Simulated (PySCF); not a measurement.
```xyz
23

C     3.4203   -0.6673   -0.5618
C     2.1396   -1.0242   -0.4605
Al    0.7960    0.3775   -0.0369
C     1.3376    2.2747    0.2341
C    -1.1421   -0.2518    0.1033
C    -1.2594   -1.3212    1.2017
C    -2.0913    0.9069    0.4328
C    -1.5738   -0.8869   -1.2286
H     3.7254    0.3613   -0.4172
H     4.2249   -1.3569   -0.7890
H     1.9123   -2.0803   -0.6217
H     2.0534    2.3792    1.0569
H     0.4984    2.9398    0.4619
H     1.8331    2.6855   -0.6525
H    -2.2673   -1.7407    1.2393
H    -1.0313   -0.8939    2.1789
H    -0.5580   -2.1365    1.0174
H    -2.0407    1.6741   -0.3408
H    -1.8192    1.3656    1.3841
H    -3.1250    0.5619    0.5041
H    -0.8858   -1.6848   -1.5124
H    -1.5747   -0.1429   -2.0260
H    -2.5773   -1.3120   -1.1570
```

Geometry: GFN2-xTB.

Method: PySCF, PBE0/pcSseg-1, SCF density, gas phase, non-relativistic.

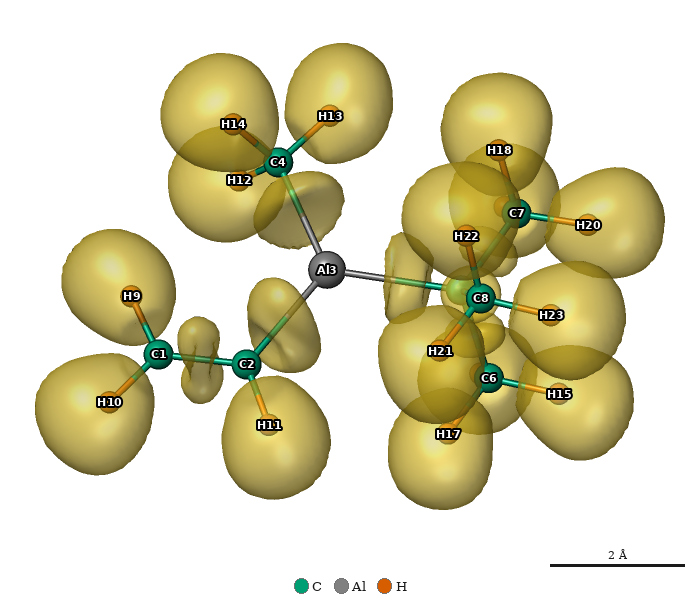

C7H15Al (SMILES C=[CH][Al]([CH3])[C](C)(C)C). Isosurface of the ELF at 0.8 (yellow), seen at a tilt. Only the valence region is drawn (cores and ρ < 0.01 e/Å³ removed).

**Identify the bonds, lone pairs and shells in this picture.**

The surface consists of three regions between bonded Al–C atoms (shared pairs), four regions between bonded C–C atoms (shared pairs) and 15 regions around hydrogen nuclei.

Values along some short contacts:
C–C (1.33 Å): the ELF peaks at about 0.95 between the atoms (a short, multiple covalent bond). C–Al (1.99 Å): the ELF peaks at about 0.95 between the atoms; a shared but strongly polarised pair.

Time and hardware: the PBE0/pcSseg-1 NMR shielding run behind this (23 atoms in its input) took 84 s of wall time on one thread of Arm Neoverse N1, with a peak memory of 1 GiB. The host was shared with other jobs, which can slow a run.
